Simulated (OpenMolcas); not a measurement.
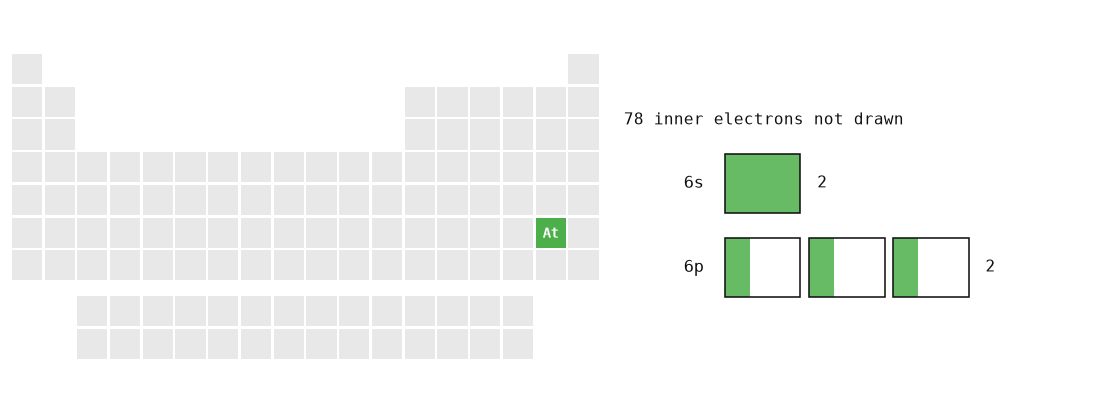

Left, the place of astatine in the periodic table; right, the outer shells of the leading configuration of the lowest level: a box for each of the 2l + 1 orbitals, shaded by the share of the shell that is filled, with the electron count at the right.

**Run report: At³⁺, multiconfigurational calculation (part 1 of 2)**

- system: At³⁺.
- method: state-averaged RASSCF, active space 4 electrons in the shells 6s 6p 6d; RAS3 6d with at most 2 electrons, basis ANO-RCC-VQZP, DKH2 scalar Hamiltonian, spin-orbit coupling by RASSI with atomic mean-field integrals (OpenMolcas)

## Input
```
&GATEWAY
Coord
1

At 0.0 0.0 0.0
Basis=ANO-RCC-VQZP
Group=XYZ
NoMove
AngMom=0.0 0.0 0.0
AMFI
&SEWARD
&RASSCF
FileOrb=start.orb
Symmetry=1
Spin=3
nActEl=4 0 0
Inactive=20 19
Ras2=1 3
CIRoot=6 6 1
SDav=6
CIMx=300
Iter=120 100
PrWF=0.3
OrbListing=Nothing
MaxOrb=0
Atom
>>> COPY $Project.JobIph JOBPRE
&RASSCF
FileOrb=start.orb
Symmetry=1
Spin=3
nActEl=4 0 2
Inactive=20 19
Ras2=1 3
Ras3=5 0
CIRoot=6 6 1
SDav=211
CIMx=300
Iter=120 100
PrWF=0.3
OrbListing=Nothing
MaxOrb=0
Thrs=2.0e-7 1.0e-1 5.0e-4
Atom
>>> COPY $Project.JobIph JOB001
&RASSCF
FileOrb=start.orb
Symmetry=1
Spin=1
nActEl=4 0 2
Inactive=20 19
Ras2=1 3
Ras3=5 0
CIRoot=11 11 1
SDav=192
CIMx=300
Iter=120 100
PrWF=0.3
OrbListing=Nothing
MaxOrb=0
Thrs=2.0e-7 1.0e-1 5.0e-4
Atom
>>> COPY $Project.JobIph JOB002
&RASSCF
FileOrb=start.orb
Symmetry=2
Spin=5
nActEl=4 0 2
Inactive=20 19
Ras2=1 3
Ras3=5 0
CIRoot=1 1 1
SDav=36
CIMx=300
Iter=120 100
PrWF=0.3
OrbListing=Nothing
MaxOrb=0
Thrs=2.0e-7 1.0e-1 5.0e-4
Atom
>>> COPY $Project.JobIph JOB003
&RASSCF
FileOrb=start.orb
Symmetry=2
Spin=3
nActEl=4 0 2
Inactive=20 19
Ras2=1 3
Ras3=5 0
CIRoot=8 8 1
SDav=174
CIMx=300
Iter=120 100
PrWF=0.3
OrbListing=Nothing
MaxOrb=0
Thrs=2.0e-7 1.0e-1 5.0e-4
Atom
>>> COPY $Project.JobIph JOB004
&RASSCF
FileOrb=start.orb
Symmetry=2
Spin=1
nActEl=4 0 2
Inactive=20 19
Ras2=1 3
Ras3=5 0
CIRoot=8 8 1
SDav=138
CIMx=300
Iter=120 100
PrWF=0.3
OrbListing=Nothing
MaxOrb=0
Thrs=2.0e-7 1.0e-1 5.0e-4
Atom
>>> COPY $Project.JobIph JOB005
&RASSI
NrOfJobIphs=5 6 11 1 8 8
1 2 3 4 5 6
1 2 3 4 5 6 7 8 9 10 11
1
1 2 3 4 5 6 7 8
1 2 3 4 5 6 7 8
IphNames
JOB001
JOB002
JOB003
JOB004
JOB005
EJob
SpinOrbit
DIPRint=1.0
SOCoupling=1000.0
Subsets=2
MEES
Property=10
'ANGMOM' 1 'ANGMOM' 2 'ANGMOM' 3 'MLTPL  1' 1 'MLTPL  1' 2 'MLTPL  1' 3
'AMFI' 1 'AMFI' 2 'AMFI' 3 'MLTPL  2' 6
SOProperty=3
'ANGMOM' 1 'ANGMOM' 2 'ANGMOM' 3
```

The file start.orb holds starting orbitals from an earlier step. A driver script formed the levels outside the program, from RASSI's spin-orbit matrix and the active-space energies, averaged over the components of each term or state.

Hardware: 1 thread of Arm Neoverse V1, 24 GiB of memory available, shared host.

Launched with:
```bash
OMP_NUM_THREADS=1 MOLCAS_MEM=2252 MOLCAS_PROJECT=a pymolcas a.inp > a.log  # once for each step of the input, in one work folder
```

## The program's output (extracts)
```
--- SEWARD ---
Basis set label: AT.ANO-RCC...9S8P6D4F3G.

      Electronic valence basis set:
      ------------------
      Associated Effective Charge  85.000000 au
      Associated Actual Charge     85.000000 au
      Nuclear Model: Point charge

      Shell  nPrim  nBasis  Cartesian Spherical Contaminant
         s      25       9        X
         p      22       8        X
         d      16       6                 X
         f      12       4                 X
         g       4       3                 X
                  Relativistic Douglas-Kroll-Hess integrals:
                    - DKH order of Hamiltonian: 2
                    - DKH order of Properties : 0
                  Atomic mean-field integrals
--- RASSCF ---
Wave function specifications:
      -----------------------------

      Number of closed shell electrons          78
      Number of electrons in active shells       4
      Max number of holes in RAS1 space          0
      Max nr of electrons in RAS3 space          2
      Number of inactive orbitals               39
      Number of active orbitals                  9
      Number of secondary orbitals              70
      Spin quantum number                      1.0
      State symmetry                             1
Orbital specifications:
      -----------------------

      Symmetry species                           1   2
                                                ag  au
      Frozen orbitals                            0   0
      Inactive orbitals                         20  19
      Active orbitals                            6   3
      RAS1 orbitals                              0   0
      RAS2 orbitals                              1   3
      RAS3 orbitals                              5   0
      Secondary orbitals                        40  30
      Deleted orbitals                           0   0
      Number of basis functions                 66  52
      Number of CSFs                           211
      Number of root(s) required                 6
      Iter CI   SX   CI       RASSCF       Energy    max ROT     max BLB   max BLB  Level Ln srch  Step   QN
          iter iter root      energy       change     param      element    value   shift minimum  type update
 Nr of preliminary CI iterations:   1
      Total energies have been shifted. Add               -22000.00 au
        1   1    2    0  -842.98975361    0.00E+00  -9.99E-08   17  26 2  6.11E-07   0.00   0.00    SX    NO
        2   1    2    0  -842.98975361   -2.91E-11  -3.40E-08   17  23 2 -6.89E-08   0.00   0.00    SX    NO
        3   1    2    0  -842.98975361   -7.28E-12   2.86E-08   20  36 1  3.28E-08   0.00   0.00    SX    NO
        4   1    2    0  -842.98975361   -1.09E-11   1.85E-08   20  31 1  3.04E-08   0.00   0.00    SX    NO
      Convergence after  4 iterations
        5   1    2    0  -842.98975361    3.27E-11   1.85E-08   20  31 1 -2.45E-08   0.00   0.00    SX    NO
      Natural orbitals and occupation numbers for root  1
      sym 1:   1.972258   0.003269   0.004946   0.004946   0.003269   0.002703
      sym 2:   0.017298   0.995655   0.995655
      Natural orbitals and occupation numbers for root  2
      sym 1:   1.972258   0.003269   0.003269   0.002703   0.004946   0.004946
      sym 2:   0.995655   0.995655   0.017298
      Natural orbitals and occupation numbers for root  3
      sym 1:   1.972258   0.004946   0.003269   0.002703   0.003269   0.004946
      sym 2:   0.995655   0.017298   0.995655
::    RASSCF root number  1 Total energy: -22843.48145414
::    RASSCF root number  2 Total energy: -22843.48145414
::    RASSCF root number  3 Total energy: -22843.48145414
::    RASSCF root number  4 Total energy: -22842.49805307
::    RASSCF root number  5 Total energy: -22842.49805307
::    RASSCF root number  6 Total energy: -22842.49805307
--- RASSCF ---
Wave function specifications:
      -----------------------------

      Number of closed shell electrons          78
      Number of electrons in active shells       4
      Max number of holes in RAS1 space          0
      Max nr of electrons in RAS3 space          2
      Number of inactive orbitals               39
      Number of active orbitals                  9
      Number of secondary orbitals              70
      Spin quantum number                      0.0
      State symmetry                             1
Orbital specifications:
      -----------------------

      Symmetry species                           1   2
                                                ag  au
      Frozen orbitals                            0   0
      Inactive orbitals                         20  19
      Active orbitals                            6   3
      RAS1 orbitals                              0   0
      RAS2 orbitals                              1   3
      RAS3 orbitals                              5   0
      Secondary orbitals                        40  30
      Deleted orbitals                           0   0
      Number of basis functions                 66  52
      Number of CSFs                           192
      Number of root(s) required                11
      Iter CI   SX   CI       RASSCF       Energy    max ROT     max BLB   max BLB  Level Ln srch  Step   QN
          iter iter root      energy       change     param      element    value   shift minimum  type update
 Nr of preliminary CI iterations:   1
      Total energies have been shifted. Add               -22000.00 au
        1   1   11    0  -842.97742691    0.00E+00   2.16E-02   20  23 2 -8.95E-03*  0.00   0.00    SX    NO
        2   1   11    0  -842.97842912   -1.00E-03*  8.92E-03   20  31 1 -2.71E-03*  0.00   0.00    SX    NO
        3   1   10    0  -842.97852526   -9.61E-05*  3.80E-03   20  31 1  1.30E-03*  0.00   0.00    SX    NO
        4   1    9    0  -842.97854404   -1.88E-05*  1.78E-03   20  31 1 -7.79E-04*  0.00   0.00    SX    NO
        5   1    9    0  -842.97854806   -4.01E-06*  1.38E-03   20  31 1  4.66E-04   0.00   1.13    QN   YES
        6   1    6    0  -842.97854920   -1.14E-06*  2.02E-05   20  31 1  9.50E-06   0.00   1.01    QN   YES
        7   1    4    0  -842.97854920   -2.62E-10  -2.79E-06   17  26 2  1.21E-05   0.00   0.84    QN   YES
      Convergence after  7 iterations
        8   1    4    0  -842.97854920   -4.37E-11  -2.79E-06   17  26 2  3.12E-06   0.00   0.84    QN   YES
      Natural orbitals and occupation numbers for root  1
      sym 1:   1.972311   0.003975   0.001898   0.010512   0.003978   0.001797
      sym 2:   0.016595   0.994723   0.994211
      Natural orbitals and occupation numbers for root  2
      sym 1:   1.972311   0.003879   0.010511   0.001898   0.004075   0.001797
      sym 2:   0.016813   1.008958   0.979759
      Natural orbitals and occupation numbers for root  3
      sym 1:   1.972311   0.001797   0.003924   0.004029   0.001898   0.010512
      sym 2:   1.002304   0.986567   0.016658
::    RASSCF root number  1 Total energy: -22843.43241415
::    RASSCF root number  2 Total energy: -22843.43241415
::    RASSCF root number  3 Total energy: -22843.43241414
::    RASSCF root number  4 Total energy: -22843.43241414
::    RASSCF root number  5 Total energy: -22843.43241414
::    RASSCF root number  6 Total energy: -22843.36487981
::    RASSCF root number  7 Total energy: -22842.44741813
::    RASSCF root number  8 Total energy: -22842.44741813
::    RASSCF root number  9 Total energy: -22842.44741813
::    RASSCF root number 10 Total energy: -22842.44741813
::    RASSCF root number 11 Total energy: -22842.44741813
--- RASSCF ---
Wave function specifications:
      -----------------------------

      Number of closed shell electrons          78
      Number of electrons in active shells       4
      Max number of holes in RAS1 space          0
      Max nr of electrons in RAS3 space          2
      Number of inactive orbitals               39
      Number of active orbitals                  9
      Number of secondary orbitals              70
      Spin quantum number                      2.0
      State symmetry                             2
Orbital specifications:
      -----------------------

      Symmetry species                           1   2
                                                ag  au
      Frozen orbitals                            0   0
      Inactive orbitals                         20  19
      Active orbitals                            6   3
      RAS1 orbitals                              0   0
      RAS2 orbitals                              1   3
      RAS3 orbitals                              5   0
      Secondary orbitals                        40  30
      Deleted orbitals                           0   0
      Number of basis functions                 66  52
      Number of CSFs                            36
      Number of root(s) required                 1
      Iter CI   SX   CI       RASSCF       Energy    max ROT     max BLB   max BLB  Level Ln srch  Step   QN
          iter iter root      energy       change     param      element    value   shift minimum  type update
 Nr of preliminary CI iterations:   1
      Total energies have been shifted. Add               -22000.00 au
        1   1    2    1  -843.11104972    0.00E+00   1.60E-07   12  38 1  1.72E-07   0.00   0.00    SX    NO
        2   1    2    1  -843.11104972    1.46E-11   9.35E-08   12  38 1 -5.99E-08   0.00   0.00    SX    NO
        3   1    2    1  -843.11104972   -4.73E-11   3.98E-08   17  31 1  3.43E-08   0.00   0.00    SX    NO
        4   1    1    1  -843.11104972    2.18E-11   0.00E+00   17  31 1 -2.06E-08   0.00   0.00    SX    NO
      Convergence after  4 iterations
        5   1    1    1  -843.11104972   -2.55E-11   0.00E+00   17  31 1 -2.06E-08   0.00   0.00    SX    NO
      Natural orbitals and occupation numbers for root  1
      sym 1:   1.000000   0.002735   0.002735   0.002735   0.002735   0.002735
      sym 2:   0.995442   0.995442   0.995442
::    RASSCF root number  1 Total energy: -22843.11104972
--- RASSCF ---
Wave function specifications:
      -----------------------------

      Number of closed shell electrons          78
      Number of electrons in active shells       4
      Max number of holes in RAS1 space          0
      Max nr of electrons in RAS3 space          2
      Number of inactive orbitals               39
      Number of active orbitals                  9
      Number of secondary orbitals              70
      Spin quantum number                      1.0
      State symmetry                             2
Orbital specifications:
      -----------------------

      Symmetry species                           1   2
                                                ag  au
      Frozen orbitals                            0   0
      Inactive orbitals                         20  19
      Active orbitals                            6   3
      RAS1 orbitals                              0   0
      RAS2 orbitals                              1   3
      RAS3 orbitals                              5   0
      Secondary orbitals                        40  30
      Deleted orbitals                           0   0
      Number of basis functions                 66  52
      Number of CSFs                           174
      Number of root(s) required                 8
      Iter CI   SX   CI       RASSCF       Energy    max ROT     max BLB   max BLB  Level Ln srch  Step   QN
          iter iter root      energy       change     param      element    value   shift minimum  type update
 Nr of preliminary CI iterations:   1
      Total energies have been shifted. Add               -22000.00 au
        1   1   12    0  -842.96471008    0.00E+00  -1.98E-01*  17  20 2 -1.75E-02*  0.00   0.00    SX    NO
        2   1   11    0  -842.98047130   -1.58E-02*  6.15E-02   21  28 1 -8.29E-03*  0.00   0.00    SX    NO
        3   1   11    0  -842.98255056   -2.08E-03* -1.13E-02   17  26 2 -5.04E-03*  0.00   0.00    SX    NO
        4   1   11    0  -842.98264879   -9.82E-05*  1.52E-03   15  28 1  1.93E-03*  0.00   0.00    SX    NO
        5   1   10    0  -842.98265376   -4.97E-06*  3.94E-04   19  33 1  1.05E-03*  0.00   0.74    QN   YES
        6   1    6    0  -842.98265512   -1.36E-06*  7.86E-06   17  26 2 -3.67E-05   0.00   1.03    QN   YES
        7   1    4    0  -842.98265512   -1.45E-09  -8.07E-07   17  26 2 -5.93E-06   0.00   1.06    QN   YES
      Convergence after  7 iterations
        8   1    4    0  -842.98265512   -2.55E-11  -8.07E-07   17  26 2  6.60E-07   0.00   1.06    QN   YES
      Natural orbitals and occupation numbers for root  1
      sym 1:   1.264896   0.149986   0.003827   0.002988   0.128643   0.005386
      sym 2:   0.723346   0.849663   0.871264
      Natural orbitals and occupation numbers for root  2
      sym 1:   1.264896   0.034736   0.063984   0.002946   0.005428   0.183736
      sym 2:   0.754627   0.905420   0.784226
      Natural orbitals and occupation numbers for root  3
      sym 1:   1.264896   0.005432   0.049875   0.002943   0.047279   0.185302
      sym 2:   0.767321   0.769949   0.907004
::    RASSCF root number  1 Total energy: -22843.00333504
::    RASSCF root number  2 Total energy: -22843.00333504
::    RASSCF root number  3 Total energy: -22843.00333504
::    RASSCF root number  4 Total energy: -22843.00333504
::    RASSCF root number  5 Total energy: -22843.00333504
::    RASSCF root number  6 Total energy: -22842.94818859
::    RASSCF root number  7 Total energy: -22842.94818859
::    RASSCF root number  8 Total energy: -22842.94818859
--- RASSCF ---
Wave function specifications:
      -----------------------------

      Number of closed shell electrons          78
      Number of electrons in active shells       4
      Max number of holes in RAS1 space          0
      Max nr of electrons in RAS3 space          2
      Number of inactive orbitals               39
      Number of active orbitals                  9
      Number of secondary orbitals              70
      Spin quantum number                      0.0
      State symmetry                             2
Orbital specifications:
      -----------------------

      Symmetry species                           1   2
                                                ag  au
      Frozen orbitals                            0   0
      Inactive orbitals                         20  19
      Active orbitals                            6   3
      RAS1 orbitals                              0   0
      RAS2 orbitals                              1   3
      RAS3 orbitals                              5   0
      Secondary orbitals                        40  30
      Deleted orbitals                           0   0
      Number of basis functions                 66  52
      Number of CSFs                           138
      Number of root(s) required                 8
      Iter CI   SX   CI       RASSCF       Energy    max ROT     max BLB   max BLB  Level Ln srch  Step   QN
          iter iter root      energy       change     param      element    value   shift minimum  type update
 Nr of preliminary CI iterations:   1
      Total energies have been shifted. Add               -22000.00 au
        1   1   11    0  -842.89796067    0.00E+00  -6.35E-02   21  28 1 -2.31E-02*  0.00   0.00    SX    NO
        2   1   11    0  -842.90327828   -5.32E-03*  3.63E-03   21  27 1  1.10E-02*  0.00   0.00    SX    NO
        3   1   11    0  -842.90337359   -9.53E-05*  1.15E-03   19  31 1  3.48E-03*  0.00   0.00    SX    NO
        4   1   10    0  -842.90338286   -9.27E-06*  3.36E-04   19  31 1 -1.66E-03*  0.00   0.00    SX    NO
        5   1   10    0  -842.90338506   -2.21E-06*  1.01E-04   19  31 1  1.04E-03*  0.00   0.63    QN   YES
        6   1    6    0  -842.90338624   -1.18E-06*  9.93E-06   21  27 1  2.78E-05   0.00   1.00    QN   YES
        7   1    5    0  -842.90338624   -7.42E-10  -2.54E-06   21  27 1  6.09E-06   0.00   1.20    QN   YES
      Convergence after  7 iterations
        8   1    5    0  -842.90338624   -4.00E-11  -2.54E-06    9  29 1  1.28E-07   0.00   1.20    QN   YES
      Natural orbitals and occupation numbers for root  1
      sym 1:   1.796389   0.406227   0.003213   0.003128   0.418033   0.001431
      sym 2:   0.191580   0.584248   0.595751
      Natural orbitals and occupation numbers for root  2
      sym 1:   1.796389   0.003106   0.141176   0.137783   0.001453   0.548514
      sym 2:   0.322696   0.326002   0.722882
      Natural orbitals and occupation numbers for root  3
      sym 1:   1.796389   0.001453   0.003106   0.147684   0.131430   0.548359
      sym 2:   0.316506   0.722731   0.332342
::    RASSCF root number  1 Total energy: -22842.95718238
::    RASSCF root number  2 Total energy: -22842.95718238
::    RASSCF root number  3 Total energy: -22842.95718238
::    RASSCF root number  4 Total energy: -22842.95718238
::    RASSCF root number  5 Total energy: -22842.95718238
::    RASSCF root number  6 Total energy: -22842.81372601
::    RASSCF root number  7 Total energy: -22842.81372601
::    RASSCF root number  8 Total energy: -22842.81372601
```

(Continued in part 2.) Outcome of the run: converged.

Cost: the OpenMolcas run behind this took 66 s of wall time on one thread of Arm Neoverse V1. The machine was shared with other jobs, which can slow a run.
